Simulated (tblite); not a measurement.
# GFN1-xTB run of CH3BOS (SMILES BSC=O)

What is the vertical electron affinity of CH3BOS at GFN1-xTB? 

The calculation is run with tblite 0.8.0.

34 further runs of the same task are left out: 34 set aside as unsound or not needed.

### 1 Starting point

The species is CH3BOS (7 atoms), meant as a singlet with charge 0. SMILES: `BSC=O`. The shape is that of a GFN2-xTB optimisation. This is one conformer, not always the lowest.

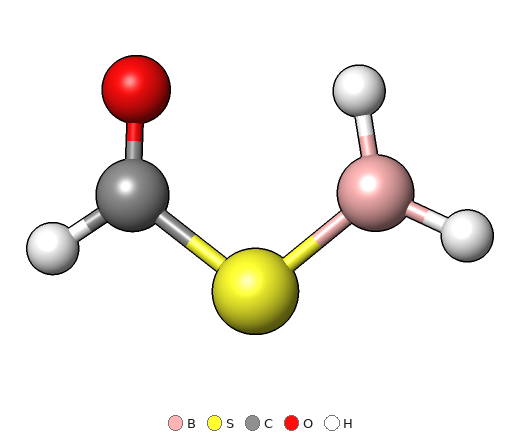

Viewed from a chosen angle; boron pink, sulfur yellow, carbon grey, oxygen red, hydrogen white.

### 2 Energy and forces at GFN1-xTB

start.xyz

```xyz
7
start geometry
B      0.273600    -0.343340    -1.328830
S     -1.083320     0.049840    -0.267340
C     -0.318220     0.345460     1.320730
O      0.845110     0.270260     1.549190
H      1.351800    -0.347240    -0.889910
H      0.019980    -0.583430    -2.439360
H     -1.088950     0.608440     2.055530
```

job.py

```python
import json
import numpy as np
from tblite.interface import Calculator
from tblite.interface import symbols_to_numbers

symbols = list(map(str, np.loadtxt("start.xyz", skiprows=2, usecols=0, dtype=str, ndmin=1)))
numbers = np.array(symbols_to_numbers(symbols))
positions = np.loadtxt("start.xyz", skiprows=2, usecols=(1, 2, 3), ndmin=2) / 0.529177210903

tb = Calculator("GFN1-xTB", numbers, positions, charge=0, uhf=0)
tb.set("accuracy", 0.1)
tb.add("spin-polarization", 1.0)
result = tb.singlepoint()

print(f"Energy: {result.get('energy') * 2625.4996:.8f} kJ/mol")
eps = np.atleast_2d(result.get("orbital-energies")) * 27.211386
occ = np.atleast_2d(result.get("orbital-occupations"))
filled = occ.sum(axis=0) if eps.shape[0] == 1 else occ[0]
homo = np.nonzero(filled > 0.5)[0].max()
print("  MO   occupation   energy/eV")
for i in range(max(0, homo - 4), min(eps.shape[1], homo + 5)):
    print(f"{i + 1:4d} {filled[i]:10.4f} {eps[0, i]:12.4f}")
mu = result.get("dipole") * 2.541746
print(f"Dipole moment: {np.linalg.norm(mu):.4f} D, components " + " ".join(f"{c:.4f}" for c in mu))
q = result.get("charges")
g = result.get("gradient")
print("atom     charge      dE/dx        dE/dy        dE/dz   (Eh/bohr)")
for i, s in enumerate(symbols):
    print(f"{s:<2}{i + 1:<3} {q[i]:9.4f} {g[i, 0]:12.7f} {g[i, 1]:12.7f} {g[i, 2]:12.7f}")
print(f"gradient norm {np.linalg.norm(g):.6f} Eh/bohr")
out = {k: np.asarray(result.get(k)).tolist() for k in ("energy", "gradient", "charges", "dipole", "orbital-energies", "orbital-occupations")}
out.update(symbols=symbols, positions=(positions * 0.529177210903).tolist())
json.dump(out, open("results.json", "w"))
```

Launch:

```console
$ python job.py
```

The log of the run:

```text
------------------------------------------------------------
  cycle        total energy    energy error   density error
------------------------------------------------------------
      1     -13.26304871139  -1.3379087E+01   4.0349628E-01
      2     -13.48956671997  -2.2651801E-01   2.1509436E-01
      3     -13.49564984763  -6.0831277E-03   1.1435243E-01
      4     -13.49598242245  -3.3257482E-04   3.0153129E-02
      5     -13.49770468897  -1.7222665E-03   2.0128111E-03
      6     -13.49771502268  -1.0333703E-05   5.8312053E-04
      7     -13.49771529215  -2.6947741E-07   4.2308313E-04
      8     -13.49771586731  -5.7515517E-07   6.5014437E-05
      9     -13.49771587835  -1.1044484E-08   8.1803800E-06
     10     -13.49771587834   1.1098678E-11   6.0355009E-06
     11     -13.49771587845  -1.0867751E-10   1.1109123E-07
------------------------------------------------------------

 total:                                   0.010 sec
Energy: -35438.24763979 kJ/mol
  MO   occupation   energy/eV
   7     1.0000     -15.3989
   8     1.0000     -13.2551
   9     1.0000     -12.7935
  10     1.0000     -12.7393
  11     1.0000     -12.3488
  12     0.0000      -8.4474
  13     0.0000      -7.0275
  14     0.0000      -5.3060
  15     0.0000      -3.5590
Dipole moment: 2.6568 D, components -2.5970 0.1661 -0.5357
atom     charge      dE/dx        dE/dy        dE/dz   (Eh/bohr)
B 1      0.2506    0.0010150   -0.0012787   -0.0049961
S 2     -0.1287    0.0040390   -0.0025091   -0.0090870
C 3      0.4308    0.0067784    0.0018323    0.0114592
O 4     -0.4534   -0.0046054    0.0001028   -0.0017943
H 5     -0.0563   -0.0089883    0.0012260    0.0011142
H 6     -0.0703    0.0005356    0.0014943    0.0066534
H 7      0.0273    0.0012256   -0.0008676   -0.0033494
gradient norm 0.021947 Eh/bohr
```

Run time: 0.25 s. Hardware: 1 thread of Intel Xeon at 2.70GHz, shared host.

### 3 The doublet anion at the same level

run.py

```python
import json
import numpy as np
from ase import Atoms
from ase.units import Bohr
from tblite.ase import TBLite
from ase.units import kcal, mol as mol_
from ase.units import Debye

mol = Atoms(["B", "S", "C", "O", "H", "H", "H"], positions=Bohr * np.array([
    [0.517029, -0.648819, -2.511125],
    [-2.047178, 0.094184, -0.505199],
    [-0.601349, 0.652825, 2.495818],
    [1.597026, 0.510717, 2.927545],
    [2.554532, -0.656188, -1.681686],
    [0.037757, -1.102523, -4.609722],
    [-2.057817, 1.149785, 3.884389],
]))
start = mol.get_positions()

mol.calc = TBLite(
    method="GFN1-xTB",
    charge=-1,
    multiplicity=2,
    accuracy=0.1,
    spin_polarization=1.0,
)
print(f"Potential energy: {mol.get_potential_energy() / (kcal / mol_):.6f} kcal/mol")
print(f"Dipole: {np.linalg.norm(mol.get_dipole_moment()) / Debye:.4f} D")
for a, q in zip(mol, mol.get_charges()):
    print(f"{a.symbol}{a.index + 1} {q:+.4f}")
print("Forces (eV/angstrom):")
for a, F in zip(mol, mol.get_forces()):
    print(f"{a.symbol:<2} {F[0]:11.6f} {F[1]:11.6f} {F[2]:11.6f}")
json.dump(dict(energy=mol.get_potential_energy(), forces=mol.get_forces().tolist(), dipole=mol.get_dipole_moment().tolist(), charges=mol.get_charges().tolist(),
               symbols=mol.get_chemical_symbols(), start=start.tolist(), final=mol.positions.tolist()), open("results.json", "w"))
```

Launch:

```console
$ python run.py
```

The log of the run:

```text
------------------------------------------------------------
  cycle        total energy    energy error   density error
------------------------------------------------------------
      1     -13.50060589895  -1.3616644E+01   4.6749363E-01
      2     -13.64724602653  -1.4664013E-01   2.6445981E-01
      3     -13.62432580969   2.2920217E-02   1.9811483E-01
      4     -13.67380271650  -4.9476907E-02   5.8617629E-02
      5     -13.67644507236  -2.6423559E-03   1.5237719E-02
      6     -13.67683370478  -3.8863242E-04   6.5496293E-03
      7     -13.67684269430  -8.9895200E-06   1.9731538E-03
      8     -13.67684555214  -2.8578453E-06   5.7661312E-04
      9     -13.67684574137  -1.8922743E-07   2.9340124E-04
     10     -13.67684576235  -2.0980879E-08   1.4012261E-04
     11     -13.67684580321  -4.0855303E-08   3.5715427E-05
     12     -13.67684580522  -2.0133744E-09   7.1610318E-06
     13     -13.67684580524  -1.7346125E-11   3.2011187E-06
     14     -13.67684580525  -1.5525359E-11   7.6133658E-07
------------------------------------------------------------

 total:                                   0.011 sec
Potential energy: -8582.350316 kcal/mol
Dipole: 2.7099 D
B1 -0.0658
S2 -0.2468
C3 +0.2866
O4 -0.6244
H5 -0.1082
H6 -0.1533
H7 -0.0882
Forces (eV/angstrom):
B     0.015768    0.029222    0.122888
S    -0.384983    0.307175    1.113167
C    -5.463908    0.107013   -2.076194
O     5.539078   -0.286472    1.370981
H     0.715473   -0.098594   -0.099329
H    -0.047546   -0.173757   -0.744131
H    -0.373881    0.115414    0.312618
```

Run time: 0.31 s. Hardware: 1 thread of Intel Xeon at 2.70GHz, shared host.

### 4 Results

At GFN1-xTB:

| quantity | value |
| --- | --- |
| singlet CH3BOS: total energy | -13.49772 Eh |
| singlet CH3BOS: dipole moment | 2.66 D |
| singlet CH3BOS: HOMO energy | -12.35 eV |
| singlet CH3BOS: LUMO energy | -8.45 eV |
| singlet CH3BOS: HOMO–LUMO gap | 3.90 eV |
| singlet CH3BOS: largest force on an atom | 0.691 eV/Å |
| doublet anion: total energy | -13.67685 Eh |
| doublet anion: largest force on an atom | 5.846 eV/Å |
| vertical electron affinity (to the doublet anion) | 4.874 eV |

What this shows: At fixed nuclei the extra electron is bound by 4.87 eV (112 kcal/mol). The largest force (singlet CH3BOS) is 0.69 eV/Å: the shape isn't a stationary point for this species at this level. A minimal valence basis can't be trusted even for the sign of an electron affinity. No empirical shift is applied, and without it xTB methods put this difference several eV too high.
